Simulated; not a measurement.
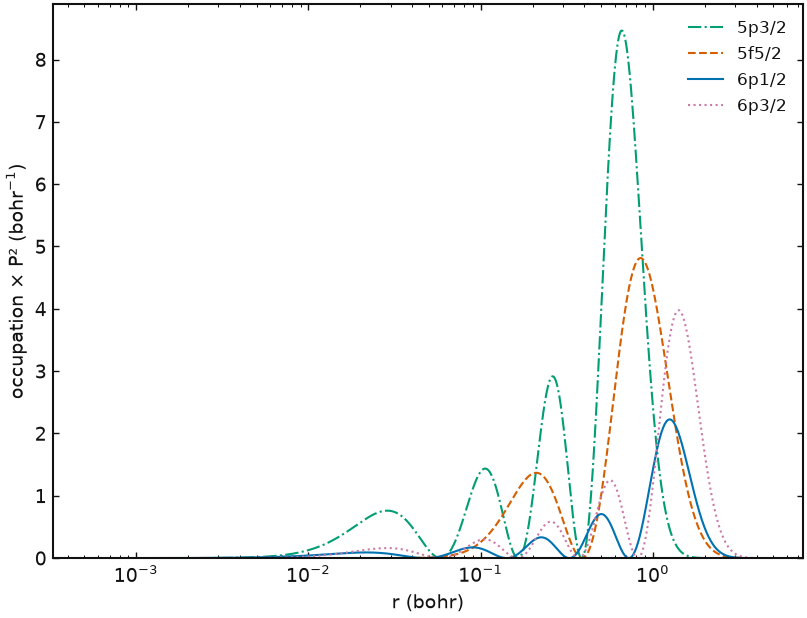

System: Bk⁷⁺ (Z = 97, 90 electrons), configuration [Rn] 5f4 (5f5/2: 4). Level of theory: Dirac Kohn-Sham, BLYP, spin-unpolarised, spherical densities, finite nucleus. Computed with the in-house radial solver.

The plot shows the radial probability densities P² (large components) of 6p3/2, 5f5/2, 6p1/2 and 5p3/2, each times its occupation.

### What does the plot show?

5p3/2: outer maximum at 0.660 bohr, ⟨r⟩ = 0.697 bohr, 3 nodes, eigenvalue −338.2 eV; 5f5/2: outer maximum at 0.848 bohr, ⟨r⟩ = 1.01 bohr, 1 node, eigenvalue −102.0 eV; 6p1/2: outer maximum at 1.25 bohr, ⟨r⟩ = 1.34 bohr, 4 nodes, eigenvalue −123.1 eV; 6p3/2: outer maximum at 1.41 bohr, ⟨r⟩ = 1.51 bohr, 4 nodes, eigenvalue −106.0 eV.

Timing: the run behind this took 0.19 s (wall time) on one thread (processor not recorded).
